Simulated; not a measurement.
## CH7NOSi2: frequency calculation

System: CH7NOSi2, SMILES N=C([SiH3])[SiH2]O.
Method: RKS r2SCAN/def2-SVP.

It belongs to a series of runs on one base structure; here: vibrations at the highest image of the band. Figures and captions count atoms from 1; the log counts them from 0 in places.

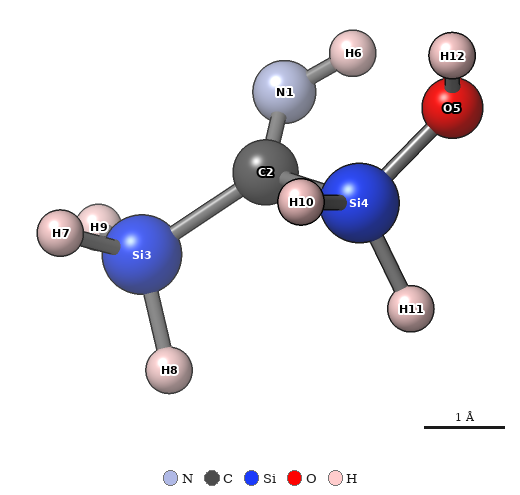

Fig. 1: The structure as given in the input (ball-and-stick view, seen at a tilt; atoms are numbered from 1 in the order of the input).

**The input**
```yaml
crystal:
  periodic: [false, false, false]
  atoms:
    - { symbol: "N", position_ang: [-1.002529, 1.009389, 1.043693] }
    - { symbol: C, position_ang: [-0.237142, 0.121072, 0.507186] }
    - { symbol: Si, position_ang: [0.671639, -1.068042, 1.684818] }
    - { symbol: Si, position_ang: [-0.042954, 0.05929, -1.389966] }
    - { symbol: O, position_ang: [-0.985972, 1.311932, -1.972946] }
    - { symbol: H, position_ang: [-1.423773, 1.600741, 0.302976] }
    - { symbol: H, position_ang: [2.124003, -0.70639, 1.706576] }
    - { symbol: H, position_ang: [0.569159, -2.464697, 1.156574] }
    - { symbol: H, position_ang: [0.102749, -0.987092, 3.058453] }
    - { symbol: H, position_ang: [1.390361, 0.230404, -1.785737] }
    - { symbol: H, position_ang: [-0.556101, -1.233588, -1.924492] }
    - { symbol: H, position_ang: [-0.53224, 2.07178, -2.353237] }
basis:
  gaussian: { orbitals: def2-SVP }
hamiltonian:
  xc: r2scan
phonons: {}
```

Machine: 2 threads of Intel Xeon (Sapphire Rapids), 16 GiB of memory available, shared host.

Command:
```bash
dft run input.yaml --threads 2 --pin off --max-ram 3072MiB --backend cpu --events-out ev --progress --plain --runs-dir out
```

**What the program printed**
```
Engine: dft, x86_64-unknown-linux-gnu
Functional definition: r2SCAN
  parameter k0 = 0.174
  parameter k1 = 0.065
  parameter a1 = 4.9479
  exchange = r2scan_x(k0 = k0, k1 = k1, a1 = a1)
  correlation = r2scan_c
1271 factors; their error is unknown
mean field evaluation 1: about -20422.9083 eV, gradient 6.2e1 eV
mean field evaluation 2: about -20395.4467 eV, gradient 1.2e2 eV
mean field evaluation 4: about -20430.2915 eV, gradient 1.5e1 eV
mean field evaluation 8: about -20430.8213 eV, gradient 2.1e-1 eV
mean field evaluation 16: about -20430.7258 eV, gradient 9.7e-5 eV
mean field -20430.72575588 eV, -750.8153230854 hartree, gradient 1.8e-5 eV, S^2 0.000000; 0 other end points of the search recorded, 0 dependent functions left out
the calculation of the forces begins
reference -20430.72576706 eV, -750.8153234961 hartree; 28, 28 occupied and 85, 85 virtual orbitals, 1271 factors
these checks for a lower state are left out or cut short: stability, starts, cluster_reference, orbital_swaps, neighbouring_geometries, increment
1271 factors; their error is unknown
mean field -20430.72563708 eV, -750.8153187196 hartree, gradient 1.3e-6 eV, S^2 0.000000; 0 other end points of the search recorded, 0 dependent functions left out
[... from here on the field's lines of each further geometry are left out, up to the last ...]
the calculation of the forces begins
reference -20430.72573631 eV, -750.8153223659 hartree; 28, 28 occupied and 85, 85 virtual orbitals, 1271 factors
these checks for a lower state are left out or cut short: stability, starts, cluster_reference, orbital_swaps, neighbouring_geometries, increment
1271 factors; their error is unknown
mean field evaluation 448: about -20430.7257 eV, gradient 1.1e-4 eV
mean field -20430.72573282 eV, -750.8153222377 hartree, gradient 9.2e-7 eV, S^2 0.000000; 0 other end points of the search recorded, 0 dependent functions left out
the calculation of the forces begins
reference -20430.72574399 eV, -750.8153226484 hartree; 28, 28 occupied and 85, 85 virtual orbitals, 1271 factors
WARN: phonons: modes at or below zero, which the zero-point energy, F, S and C_V leave out: 2, the lowest at -68.70 cm⁻¹. A minimum has none, and a first-order saddle one
Total energy: -20430.72576706 eV, -750.8153234961 hartree
Atom 0 at    -1.002529     1.009389     1.043693 Å, force    -0.007626     0.012563     0.000565 eV/Å
Atom 1 at    -0.237142     0.121072     0.507186 Å, force     0.003393    -0.002061    -0.006435 eV/Å
Atom 2 at     0.671639    -1.068042     1.684818 Å, force     0.002031     0.003364     0.002730 eV/Å
Atom 3 at    -0.042954     0.059290    -1.389966 Å, force    -0.005614    -0.004339     0.001830 eV/Å
Atom 4 at    -0.985972     1.311932    -1.972946 Å, force     0.003459     0.000836     0.000318 eV/Å
Atom 5 at    -1.423773     1.600741     0.302976 Å, force     0.004413    -0.005940     0.004107 eV/Å
Atom 6 at     2.124003    -0.706390     1.706576 Å, force    -0.002980    -0.001892     0.001051 eV/Å
Atom 7 at     0.569159    -2.464697     1.156574 Å, force     0.002835    -0.002795    -0.000649 eV/Å
Atom 8 at     0.102749    -0.987092     3.058453 Å, force    -0.000550    -0.002256    -0.001011 eV/Å
Atom 9 at     1.390361     0.230404    -1.785737 Å, force     0.003931     0.000063    -0.001461 eV/Å
Atom 10 at    -0.556101    -1.233588    -1.924492 Å, force     0.000205     0.001258     0.000522 eV/Å
Atom 11 at    -0.532240     2.071780    -2.353237 Å, force    -0.003497     0.001198    -0.001569 eV/Å
Dipole moment:     0.250321     0.161802    -0.421681 e Å
Vibrations: -68.70 -11.75 110.16 141.79 231.21 270.55 361.87 482.91 512.03 613.95 643.46 727.80 807.08 825.62 872.97 906.82 928.77 930.83 940.31 965.89 987.16 1340.97 1613.00 2200.06 2208.23 2209.03 2236.35 2252.18 3303.16 3902.09 cm⁻¹, zero-point energy 2.078364 eV
```

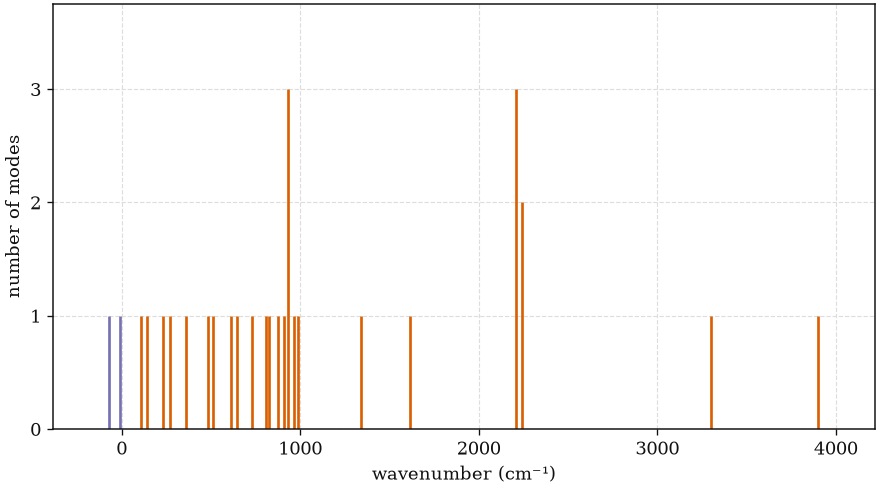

Fig. 2: Harmonic vibrational wavenumbers from the force constants; neighbouring modes closer than 18 cm⁻¹ are counted in one stick, and imaginary ones are drawn at negative wavenumbers. 30 modes from 69i to 3902 cm⁻¹, 2 imaginary beyond 8i (69i, 11i cm⁻¹): not a minimum.

**Key numbers**

| quantity | value |
| --- | --- |
| outcome | converged |
| total energy | −20430.7258 eV |
| mean-field energy | −20430.7258 eV |
| largest force (length of the vector) | 0.015 eV/Å |
| wall time | 1.7 min (CPU time 3.3 min) |
| peak memory | 0.19 GiB |
